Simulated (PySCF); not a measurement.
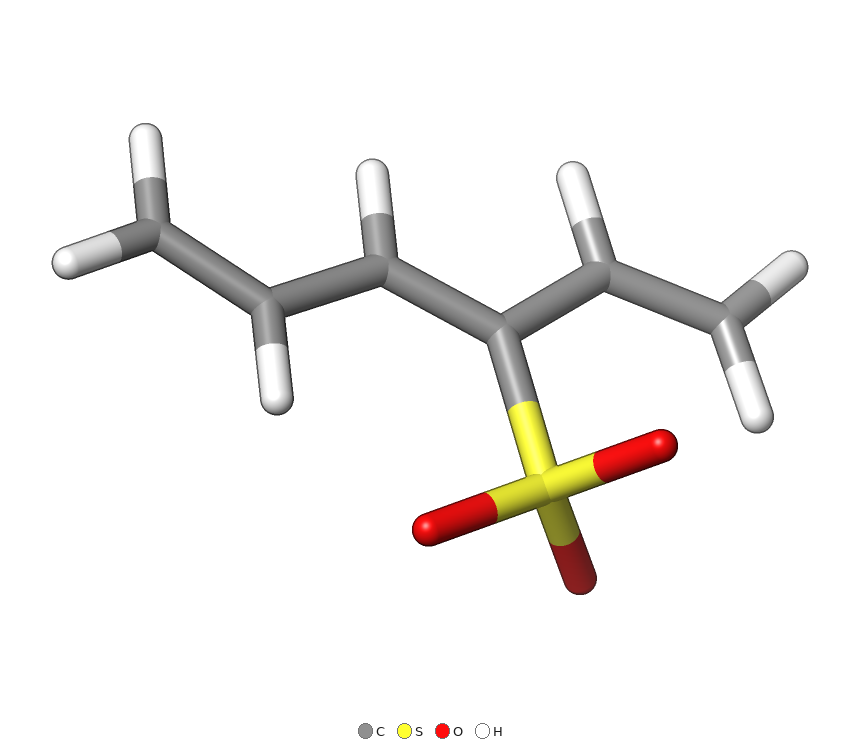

A stick model of a molecule.

State: charge −1, singlet.

What does the picture show?

The species is C6H7O3S(-). SMILES: `C=C/C=C(/C=C)S(=O)(=O)[O-]`. It has no ring. Among its groups: alkene. Coordination: 6 C trigonal planar; 1 S tetrahedral.

More results for the same structure follow; atom numbers are the same in all pictures, views and colours differ. The geometry was computed by an optimisation with PBE0-D3(BJ)/def2-SVP. No frequency run is at hand to confirm it as a minimum.

Geometry

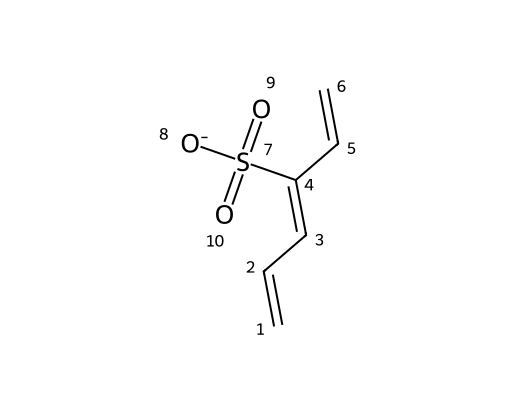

Skeletal drawing with numbered atoms; wedges and dashes mark any stereocentres. The configuration is that of a computed structure (PBE0-D3(BJ)/def2-SVP).

Assign CIP descriptors.

C3=C4: Z.

Bond orders

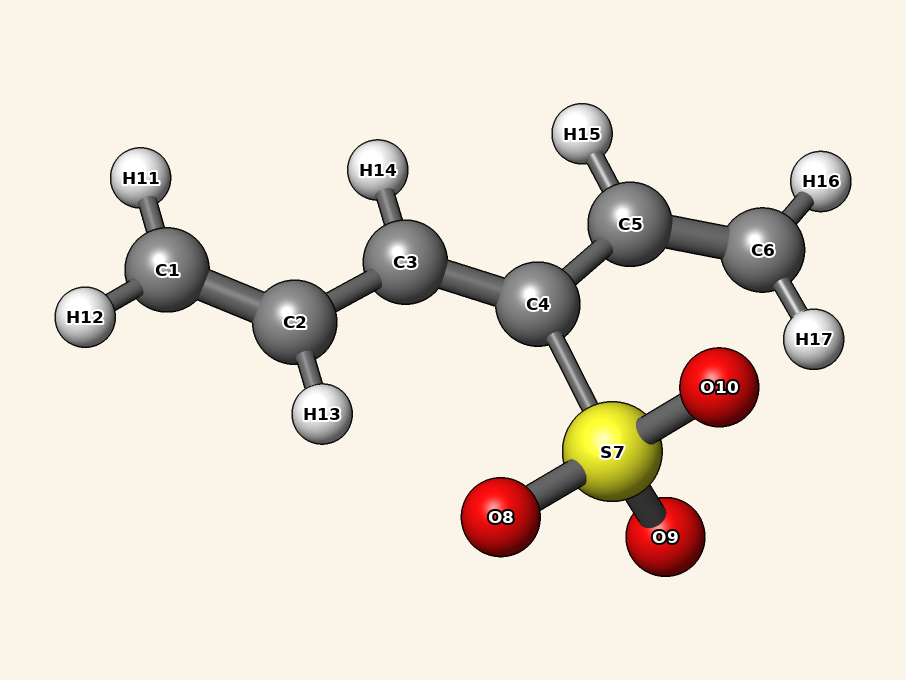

The thickness of each stick grows with its Mayer bond order. No frequency run is at hand to confirm it as a minimum. Method: PBE0/pcSseg-1 in dimethylsulfoxide (IEF-PCM) (PySCF 2.14.0).

Which bond between heavy atoms has the lowest Mayer bond order?

C4–S7, 0.85, at 1.831 Å.

List the Mayer bond orders of C1–C2, C2–C3, C3–C4, C4–C5, C4–S7, C5–C6, S7–O8, S7–O9, S7–O10 (bonds between heavy atoms, one of each equivalent set).

| bond | Mayer order | length (Å) |
| --- | --- | --- |
| C1–C2 | 1.86 | 1.345 |
| C2–C3 | 1.12 | 1.447 |
| C3–C4 | 1.68 | 1.359 |
| C4–C5 | 1.08 | 1.461 |
| C4–S7 | 0.85 | 1.831 |
| C5–C6 | 1.90 | 1.341 |
| S7–O8 | 1.58 | 1.478 |
| S7–O9 | 1.60 | 1.477 |
| S7–O10 | 1.61 | 1.476 |

Electronic properties

No frequency run is at hand to confirm it as a minimum. Method: PBE0/pcSseg-1 in methanol (IEF-PCM) (PySCF 2.14.0).

What does the calculation give?

- HOMO energy (Kohn–Sham orbital): −6.19 eV
- LUMO energy (Kohn–Sham orbital): −1.44 eV
- HOMO–LUMO gap: 4.75 eV

NMR shielding

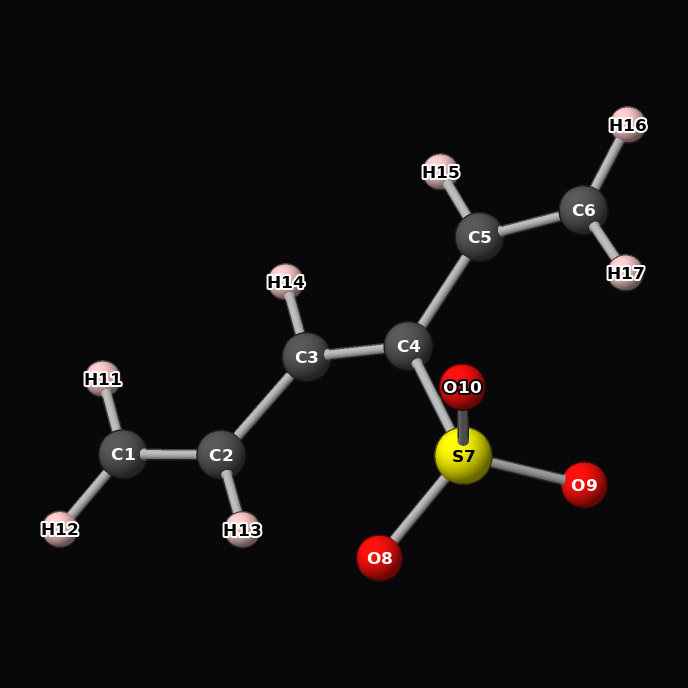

The questions are on isotropic NMR shieldings of the H atoms. No frequency run is at hand to confirm it as a minimum. Method: GIAO PBE0/pcSseg-1 NMR shielding, non-relativistic, IEF-PCM dimethylsulfoxide (PySCF 2.14.0).

Which H atom is the most shielded (lowest chemical shift)?

H12 (25.57 ppm).

Which H atom is the least shielded (highest chemical shift)?

H13 (22.31 ppm).

How wide is the range of H shifts?

3.26 ppm.

Give the isotropic NMR shieldings of the H atoms atom by atom.

```json
{"atom": "H11", "σ (ppm)": "25.54"}
{"atom": "H12", "σ (ppm)": "25.57"}
{"atom": "H13", "σ (ppm)": "22.31"}
{"atom": "H14", "σ (ppm)": "25.04"}
{"atom": "H15", "σ (ppm)": "24.95"}
{"atom": "H16", "σ (ppm)": "25.44"}
{"atom": "H17", "σ (ppm)": "24.78"}
```

Wall times with 17 atoms in the input: PBE0/pcSseg-1 NMR shielding (2 runs), 92 to 95 s each; PBE0-D3(BJ)/def2-SVP geometry optimisation, 7.7 min. They ran on one thread (processor not recorded). The times give a sense of scale, and aren't a controlled comparison.
